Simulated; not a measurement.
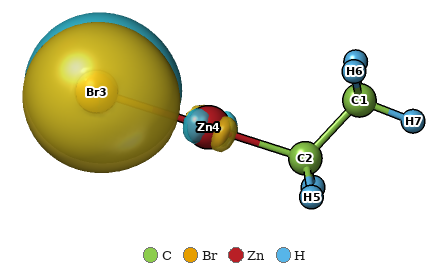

*C2H5BrZn. The HOMO−1 at ±0.08 Å⁻³ᐟ² (yellow and cyan are the two phases), seen across its widest extent.*

Geometry: PBE0-D3(BJ)/def2-SVP.

The calculation used isolated molecule in a Gaussian basis; Kohn-Sham density functional theory, functional PBE0.

Input

```
crystal:
  periodic: [false, false, false]
  atoms:
    - {symbol: C, position_ang: [0.120726, -0.918489, -0.038027]}
    - {symbol: C, position_ang: [-1.002402, 0.040756, -0.421937]}
    - {symbol: Br, position_ang: [-0.256845, 2.386569, -3.827725]}
    - {symbol: Zn, position_ang: [-0.655919, 1.127508, -2.000547]}
    - {symbol: H, position_ang: [-1.222601, 0.734199, 0.407947]}
    - {symbol: H, position_ang: [1.062308, -0.390907, 0.182099]}
    - {symbol: H, position_ang: [-0.135531, -1.502301, 0.862670]}
    - {symbol: H, position_ang: [0.339077, -1.645084, -0.836601]}
    - {symbol: H, position_ang: [-1.939654, -0.511831, -0.607008]}
basis:
  gaussian:
    orbitals: def2-TZVPD
hamiltonian:
  xc: pbe0
output: {forces: true, orbitals: {seedname: orbitals}}
```

Run with:

```sh
dft run input.yaml --threads 2 --pin off --max-ram 4350MiB --events-out events.jsonl --progress --plain --runs-dir runs
```

### What is the character of this orbital?

It lies mainly on Br3 (about 90 %) and Zn4 (about 10 %); largely a lone pair of Br3. Its energy is −8.13 eV.

The run behind this (9 atoms in its input) took 12 s (wall time) on 2 threads of Intel Xeon at 2.7 GHz. The host was shared with other jobs. The program was a development build.
